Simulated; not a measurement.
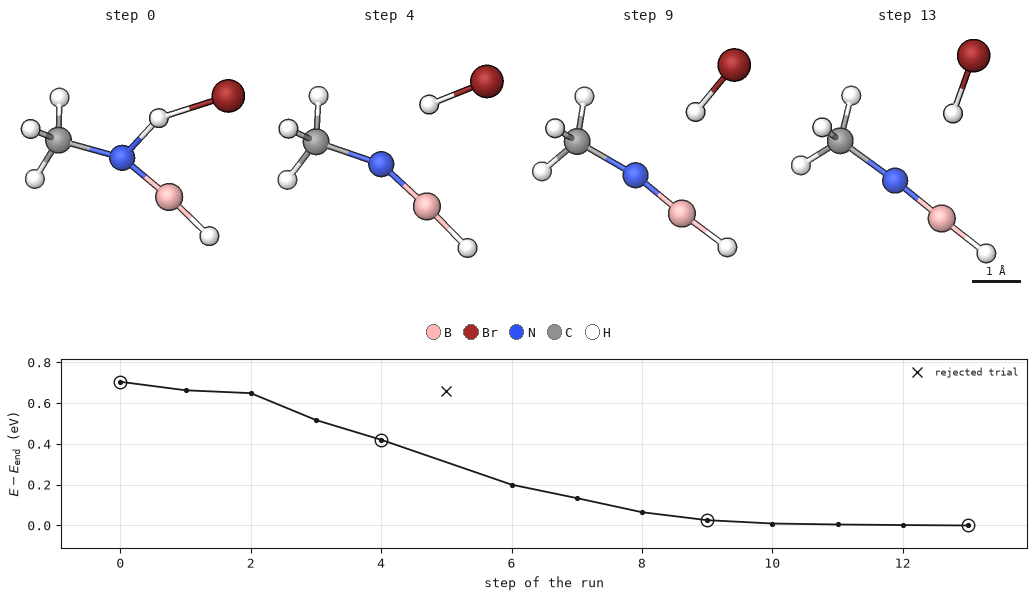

Frames of a relaxation of CH5BBrN, marked on the history of the run. A ball-and-stick model, seen at a tilt.

Level of theory: RKS BLYP-D4/def2-SVP.

The input:
```yaml
crystal:
  periodic: [false, false, false]
  atoms:
    - {symbol: B, position_ang: [-1.057646, -0.682312, 0.685915]}
    - {symbol: Br, position_ang: [-0.035850, -2.745205, -0.935263]}
    - {symbol: N, position_ang: [-0.136082, -0.004279, 0.117614]}
    - {symbol: C, position_ang: [0.598578, 1.199295, -0.101844]}
    - {symbol: H, position_ang: [0.163879, -1.097046, -0.529933]}
    - {symbol: H, position_ang: [-1.928125, -1.216179, 1.260278]}
    - {symbol: H, position_ang: [0.216557, 2.009900, 0.520020]}
    - {symbol: H, position_ang: [1.652903, 1.040900, 0.133636]}
    - {symbol: H, position_ang: [0.525785, 1.494826, -1.150423]}
basis:
  gaussian: {orbitals: def2-SVP}
hamiltonian: {xc: {name: BLYP}, dispersion: d4}
relax: {f_tol: 0.03, max_steps: 60, escape_saddle: false}
```

Launched with:
```bash
dft run in.yaml --threads 4 --pin off --events-out ev --progress --plain --max-ram 9574MiB
```

### What happens along the run?

The energy falls by 0.705 eV in 12 accepted moves (13 points after the start). The largest force component goes from 0.64 to 0.025 eV/Å. The line search rejected the trial step at point 5 of the run, counted from 0. Br2 moves most after the best rigid fit: 1.08 Å. Largest moves by element: Br 1.08 Å, N 0.54 Å, B 0.51 Å, H 0.41 Å, C 0.10 Å. Among the contacts that change: B1–Br2 2.816 → 3.873 Å, N3–H5 1.305 → 2.143 Å, B1–H5 1.773 → 2.437 Å, Br2–N3 2.938 → 3.555 Å. Bonds break, among them: N3–H5 (1.31 → 2.14 Å). Bond angles that change, for instance: B1–N3–C4 152.6° → 176.4°, N3–B1–H6 174.8° → 178.7°. From step 0 to 4: H5 moves most (0.43 Å), energy −0.284 eV. From step 4 to 9: Br2 moves most (0.43 Å), energy −0.395 eV. From step 9 to 13: Br2 moves most (0.44 Å), energy −0.026 eV.

```json
{"step": "0", "E − E(0), eV": "0.0000", "largest force component, eV/Å": "0.6416", "note": ""}
{"step": "1", "E − E(0), eV": "-0.0416", "largest force component, eV/Å": "0.3619", "note": ""}
{"step": "2", "E − E(0), eV": "-0.0557", "largest force component, eV/Å": "0.4814", "note": ""}
{"step": "3", "E − E(0), eV": "-0.1876", "largest force component, eV/Å": "1.1048", "note": ""}
{"step": "4", "E − E(0), eV": "-0.2844", "largest force component, eV/Å": "1.1618", "note": ""}
{"step": "5", "E − E(0), eV": "-0.0465", "largest force component, eV/Å": "4.3170", "note": "rejected"}
{"step": "6", "E − E(0), eV": "-0.5047", "largest force component, eV/Å": "0.5694", "note": ""}
{"step": "7", "E − E(0), eV": "-0.5707", "largest force component, eV/Å": "0.5187", "note": ""}
{"step": "8", "E − E(0), eV": "-0.6399", "largest force component, eV/Å": "0.5699", "note": ""}
{"step": "9", "E − E(0), eV": "-0.6790", "largest force component, eV/Å": "0.1882", "note": ""}
{"step": "10", "E − E(0), eV": "-0.6954", "largest force component, eV/Å": "0.2369", "note": ""}
{"step": "11", "E − E(0), eV": "-0.7002", "largest force component, eV/Å": "0.1606", "note": ""}
{"step": "12", "E − E(0), eV": "-0.7030", "largest force component, eV/Å": "0.1722", "note": ""}
{"step": "13", "E − E(0), eV": "-0.7051", "largest force component, eV/Å": "0.0246", "note": ""}
```

Run time: the BLYP-D4/def2-SVP relaxation behind this (9 atoms in its input) needed 17 s of wall time on 4 threads of Arm Neoverse V1. The host was shared, and the program was a development build.
